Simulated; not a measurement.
# Alloy of InAs and InSb (20 of 64 As sites exchanged), 128 atoms

Wanted: the relaxed alloy cell and its gap (PBEsol).

Method: density functional theory, PAW datasets, plane waves.

## (1) The system as built

128 atoms (64 In, 44 As, 20 Sb); a = 17.597 Å, b = 17.597 Å, c = 17.597 Å, α = 60.00°, β = 60.00°, γ = 60.00°. All atoms were shaken off their sites by about 0.02 Å along each axis; atoms next to an added one may be pushed further to make room.

The runs, in order: (2) PBEsol cell relaxation at the single k point (½, ½, ½), on 1 × NVIDIA GB200 with 8 threads of Arm Neoverse-V2.

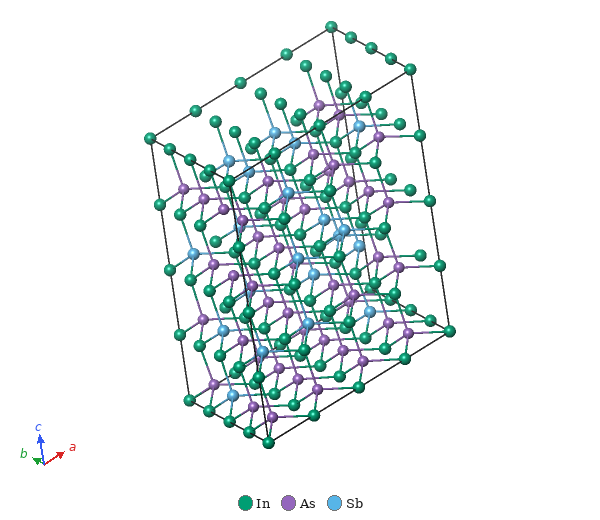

Start, viewed slightly off an axis; indium teal, arsenic purple, antimony blue. Atoms on faces are repeated.

## (2) PBEsol relaxation of the cell and the positions

Contents of in.yaml:

```yaml
crystal:
  lattice:
    - [0.000000, 12.442978, 12.442978]
    - [12.442978, 0.000000, 12.442978]
    - [12.442978, 12.442978, 0.000000]
  atoms:
    - { symbol: In, position: [0.999149, 0.000203, 0.000741] }
    - { symbol: In, position: [0.498057, 0.000803, 0.000337] }
    - { symbol: In, position: [0.001754, 0.499961, 0.999937] }
    - { symbol: In, position: [0.999071, 0.001530, 0.498190] }
    - { symbol: In, position: [0.251746, 0.247113, 0.250402] }
    - { symbol: In, position: [0.501744, 0.499562, 0.000190] }
    - { symbol: In, position: [0.499568, 0.001308, 0.499195] }
    - { symbol: In, position: [0.749363, 0.247673, 0.251285] }
    - { symbol: In, position: [0.999937, 0.499998, 0.500044] }
    - { symbol: In, position: [0.250984, 0.749667, 0.250240] }
    - { symbol: In, position: [0.249384, 0.249677, 0.750559] }
    - { symbol: In, position: [0.499970, 0.499820, 0.501838] }
    - { symbol: In, position: [0.749127, 0.753257, 0.247289] }
    - { symbol: In, position: [0.749595, 0.249460, 0.748681] }
    - { symbol: In, position: [0.249913, 0.750163, 0.750214] }
    - { symbol: In, position: [0.748868, 0.751400, 0.750191] }
    - { symbol: In, position: [0.999148, 0.998227, 0.251369] }
    - { symbol: In, position: [0.249316, 0.253277, 0.997952] }
    - { symbol: In, position: [0.500950, 0.003348, 0.248204] }
    - { symbol: In, position: [0.750730, 0.249518, 0.000021] }
    - { symbol: In, position: [0.002819, 0.498361, 0.251707] }
    - { symbol: In, position: [0.250651, 0.750309, 0.998561] }
    - { symbol: In, position: [0.998621, 0.001723, 0.747901] }
    - { symbol: In, position: [0.248621, 0.252183, 0.500070] }
    - { symbol: In, position: [0.500679, 0.501856, 0.249166] }
    - { symbol: In, position: [0.749221, 0.749111, 0.999044] }
    - { symbol: In, position: [0.501528, 0.999196, 0.749597] }
    - { symbol: In, position: [0.748220, 0.250456, 0.502072] }
    - { symbol: In, position: [0.002207, 0.499496, 0.748403] }
    - { symbol: In, position: [0.248451, 0.751394, 0.500763] }
    - { symbol: In, position: [0.500171, 0.501171, 0.749368] }
    - { symbol: In, position: [0.749539, 0.749341, 0.499414] }
    - { symbol: In, position: [0.000834, 0.248254, 0.000394] }
    - { symbol: In, position: [0.250487, 0.000277, 0.248724] }
    - { symbol: In, position: [0.500473, 0.249531, 0.000750] }
    - { symbol: In, position: [0.751231, 0.000233, 0.250007] }
    - { symbol: In, position: [0.998570, 0.750295, 0.000726] }
    - { symbol: In, position: [0.999414, 0.250888, 0.498958] }
    - { symbol: In, position: [0.248502, 0.501153, 0.250786] }
    - { symbol: In, position: [0.500224, 0.749398, 0.999373] }
    - { symbol: In, position: [0.249478, 0.999503, 0.750451] }
    - { symbol: In, position: [0.499007, 0.249307, 0.499668] }
    - { symbol: In, position: [0.749607, 0.499436, 0.246410] }
    - { symbol: In, position: [0.750983, 0.998523, 0.750304] }
    - { symbol: In, position: [0.003117, 0.747741, 0.499746] }
    - { symbol: In, position: [0.247856, 0.500022, 0.749809] }
    - { symbol: In, position: [0.501322, 0.750760, 0.497885] }
    - { symbol: In, position: [0.750487, 0.499079, 0.748070] }
    - { symbol: In, position: [0.249826, 0.000192, 0.998918] }
    - { symbol: In, position: [0.752139, 0.999672, 0.001281] }
    - { symbol: In, position: [0.000228, 0.248037, 0.249944] }
    - { symbol: In, position: [0.248911, 0.498521, 0.000738] }
    - { symbol: In, position: [0.250755, 0.998673, 0.499747] }
    - { symbol: In, position: [0.500378, 0.248797, 0.251725] }
    - { symbol: In, position: [0.750969, 0.499377, 0.999924] }
    - { symbol: In, position: [0.749416, 0.998891, 0.501448] }
    - { symbol: In, position: [0.000812, 0.752747, 0.248762] }
    - { symbol: In, position: [0.997049, 0.249426, 0.752466] }
    - { symbol: In, position: [0.246992, 0.499866, 0.499190] }
    - { symbol: In, position: [0.499059, 0.752047, 0.252394] }
    - { symbol: In, position: [0.499583, 0.250804, 0.751303] }
    - { symbol: In, position: [0.750275, 0.500400, 0.499696] }
    - { symbol: In, position: [0.000826, 0.749745, 0.750548] }
    - { symbol: In, position: [0.498997, 0.750305, 0.750630] }
    - { symbol: As, position: [0.061238, 0.062162, 0.062412] }
    - { symbol: As, position: [0.561767, 0.062456, 0.062987] }
    - { symbol: As, position: [0.060950, 0.064000, 0.563803] }
    - { symbol: As, position: [0.311099, 0.313237, 0.313469] }
    - { symbol: As, position: [0.565220, 0.564065, 0.060538] }
    - { symbol: As, position: [0.809284, 0.311687, 0.314793] }
    - { symbol: As, position: [0.063639, 0.561795, 0.563308] }
    - { symbol: As, position: [0.310228, 0.311047, 0.816735] }
    - { symbol: As, position: [0.565949, 0.561702, 0.560339] }
    - { symbol: As, position: [0.809839, 0.814116, 0.811258] }
    - { symbol: As, position: [0.311579, 0.313018, 0.060044] }
    - { symbol: As, position: [0.564983, 0.058771, 0.315247] }
    - { symbol: As, position: [0.811594, 0.314066, 0.061180] }
    - { symbol: As, position: [0.313093, 0.813884, 0.060871] }
    - { symbol: As, position: [0.060834, 0.063157, 0.814067] }
    - { symbol: As, position: [0.313555, 0.311052, 0.560934] }
    - { symbol: As, position: [0.813351, 0.815331, 0.061600] }
    - { symbol: As, position: [0.563447, 0.063757, 0.810929] }
    - { symbol: As, position: [0.812112, 0.313837, 0.563711] }
    - { symbol: As, position: [0.063959, 0.562015, 0.812992] }
    - { symbol: As, position: [0.811435, 0.814902, 0.560853] }
    - { symbol: As, position: [0.063409, 0.309958, 0.061113] }
    - { symbol: As, position: [0.560548, 0.312136, 0.063959] }
    - { symbol: As, position: [0.813977, 0.061492, 0.313307] }
    - { symbol: As, position: [0.065363, 0.812419, 0.063308] }
    - { symbol: As, position: [0.063420, 0.311806, 0.561656] }
    - { symbol: As, position: [0.311384, 0.563021, 0.313577] }
    - { symbol: As, position: [0.562329, 0.811688, 0.061571] }
    - { symbol: As, position: [0.812799, 0.062872, 0.812447] }
    - { symbol: As, position: [0.561583, 0.812681, 0.562118] }
    - { symbol: As, position: [0.811236, 0.562525, 0.814909] }
    - { symbol: As, position: [0.311239, 0.065219, 0.061434] }
    - { symbol: As, position: [0.811655, 0.063185, 0.062736] }
    - { symbol: As, position: [0.062900, 0.312772, 0.313607] }
    - { symbol: As, position: [0.315117, 0.561010, 0.060025] }
    - { symbol: As, position: [0.562527, 0.313170, 0.312695] }
    - { symbol: As, position: [0.811663, 0.063281, 0.562280] }
    - { symbol: As, position: [0.059972, 0.811513, 0.313998] }
    - { symbol: As, position: [0.063339, 0.309210, 0.815080] }
    - { symbol: As, position: [0.310841, 0.565105, 0.563389] }
    - { symbol: As, position: [0.563584, 0.812299, 0.313322] }
    - { symbol: As, position: [0.560503, 0.314507, 0.812534] }
    - { symbol: As, position: [0.811787, 0.564513, 0.560039] }
    - { symbol: As, position: [0.062378, 0.815274, 0.810692] }
    - { symbol: Sb, position: [0.061834, 0.563093, 0.063339] }
    - { symbol: Sb, position: [0.565652, 0.059517, 0.561955] }
    - { symbol: Sb, position: [0.313791, 0.811013, 0.313790] }
    - { symbol: Sb, position: [0.810387, 0.811881, 0.315369] }
    - { symbol: Sb, position: [0.812743, 0.311565, 0.812049] }
    - { symbol: Sb, position: [0.312408, 0.813591, 0.811033] }
    - { symbol: Sb, position: [0.061284, 0.060330, 0.312484] }
    - { symbol: Sb, position: [0.062742, 0.562842, 0.310436] }
    - { symbol: Sb, position: [0.561889, 0.561700, 0.313015] }
    - { symbol: Sb, position: [0.314012, 0.811709, 0.560046] }
    - { symbol: Sb, position: [0.566039, 0.561804, 0.811988] }
    - { symbol: Sb, position: [0.313331, 0.061392, 0.312333] }
    - { symbol: Sb, position: [0.313093, 0.063293, 0.811294] }
    - { symbol: Sb, position: [0.564288, 0.310991, 0.561516] }
    - { symbol: Sb, position: [0.813297, 0.561628, 0.314166] }
    - { symbol: Sb, position: [0.061515, 0.811236, 0.563979] }
    - { symbol: Sb, position: [0.312603, 0.563089, 0.810862] }
    - { symbol: Sb, position: [0.312492, 0.062481, 0.561049] }
    - { symbol: Sb, position: [0.816117, 0.559565, 0.062161] }
    - { symbol: Sb, position: [0.563833, 0.810109, 0.812525] }
kpoints:
  mp_grid: { grid: [1, 1, 1], shift: [0.5, 0.5, 0.5] }
hamiltonian:
  xc: pbesol
scf:
  occupations: { method: fermi_dirac, width: 0.01 }
relax:
  f_tol: 0.03
  max_steps: 80
  escape_saddle: false
  adjacent_minimum: "off"
  cell: { fix: [shape] }
output:
  forces: true
  eigenvalues: true
  populations: true
```

Command:

```sh
> dft run in.yaml --threads 8 --pin off --max-ram 118750MiB --runs-dir r --events-out ev --progress --plain --backend cuda --devices 0, --max-vram 170GiB
```

From the report of the run (the log itself wasn't saved):

| item | value |
| --- | --- |
| plane waves | 75121 |
| k points | 1 |
| bands | 1076 |
| electrons | 1792 |
| SCF iterations of the last step | 5 |
| free energy (eV) | -693579.3807 |
| E at zero smearing (eV) | -693579.3807 |
| Fermi energy (eV) | 7.608 |
| largest force (eV/Å) | 0.017 on atom 115 |
| pressure (GPa) | -0.01 |

It took 11 s on 1 × NVIDIA GB200 with 8 threads of Arm Neoverse-V2, shared host; peak host memory 3.4 GiB.

Step by step (solves on a freshly chosen basis count as rows, and their energies jump a little):

| accepted step | energy change (eV) | largest force component (eV/Å) | SCF cycles | pressure (GPa) |
| --- | --- | --- | --- | --- |
| 1 | 0.000 | 1.577 | 10 | 0.47 |
| 2 | -4.137 | 0.510 | 8 | -0.48 |
| 3 | -4.593 | 0.067 | 6 | 0.10 |
| 4 | -4.606 | 0.015 | 7 | -0.01 |
| 5 | -4.606 | 0.015 | 5 | -0.01 |

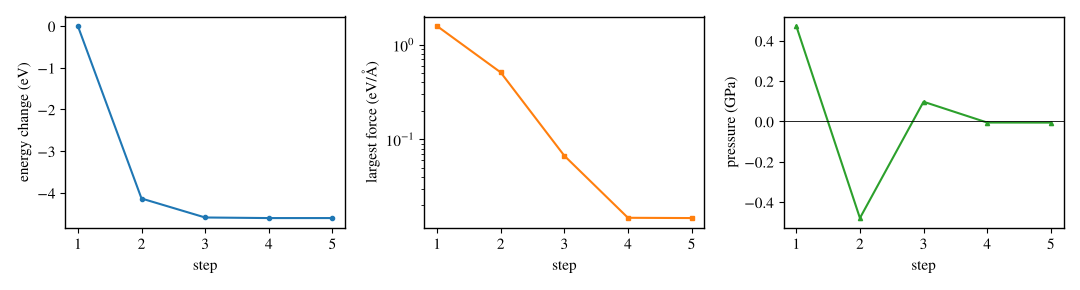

Energy, largest force component and pressure along the relaxation.

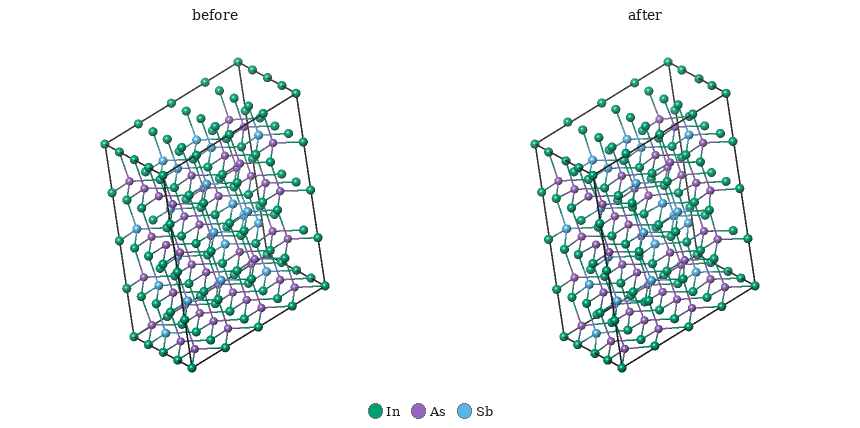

Before and after, at one scale.

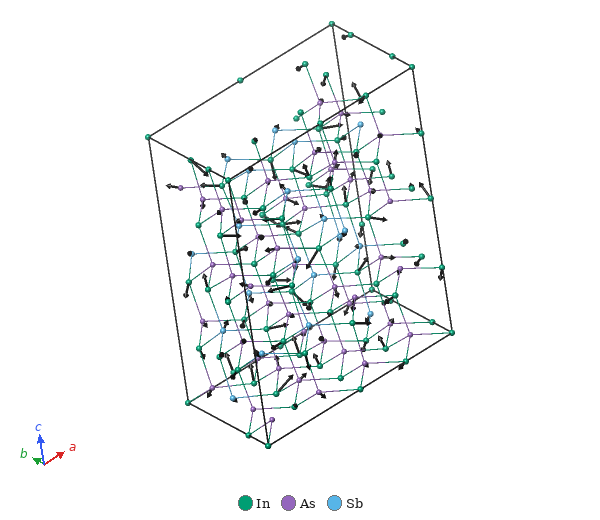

The relaxed cell; black arrows show the larger shifts of the atoms, drawn 9 times longer.

|  | before | after | change |
| --- | --- | --- | --- |
| a (Å) | 17.597 | 17.596 | -0.01 % |
| b (Å) | 17.597 | 17.596 | -0.01 % |
| c (Å) | 17.597 | 17.596 | -0.01 % |
| volume (Å³/atom) | 30.102 | 30.095 | -0.02 % |

Bonds in the relaxed cell, counted within a distance cut:

| pair | count | mean (Å) | spread (Å) | least | most |
| --- | --- | --- | --- | --- | --- |
| As–In | 176 | 2.653 | 0.016 | 2.612 | 2.693 |
| In–Sb | 80 | 2.789 | 0.013 | 2.763 | 2.820 |

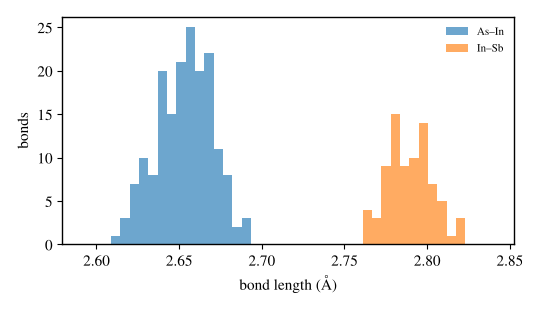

Spread of the bond lengths.

Top filled level 7.232 eV, lowest empty level 7.982 eV: 0.75 eV apart at the single k point (½, ½, ½).

## (3) What came out

```
             level        time  top filled to lowest empty (eV)
PBEsol, relaxation  11 s (GPU)                             0.75
```

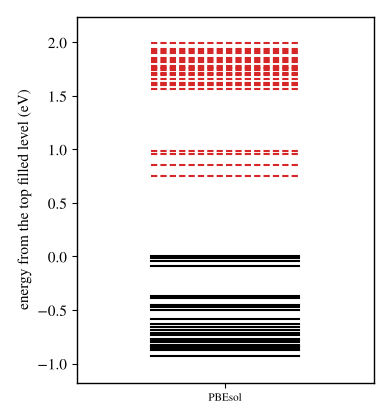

Levels near the gap by PBEsol: filled black, empty red and dashed.

| quantity | value |
| --- | --- |
| relaxation | 5 recorded steps, 4.61 eV gained |
| largest shift | 0.19 Å (In3 and others alike) |
| relaxed cell | a = 17.596 Å, b = 17.596 Å, c = 17.596 Å, α = 60.00°, β = 60.00°, γ = 60.00° |
| mean bonds | As–In 2.653, In–Sb 2.789 Å |

**Reading.** The relaxation lowers the energy by 4.61 eV; the largest shift is 0.19 Å (In3 and others alike), while the volume changes by -0.0 %. Part of this undoes the random shake of the start. The mean lengths of the listed bonds run from As–In 2.65 Å to In–Sb 2.79 Å. No spin–orbit coupling is included; with elements this heavy it would shift the edges. With one k point the spacing samples only the states that fold onto it, so it can exceed the gap over the zone.
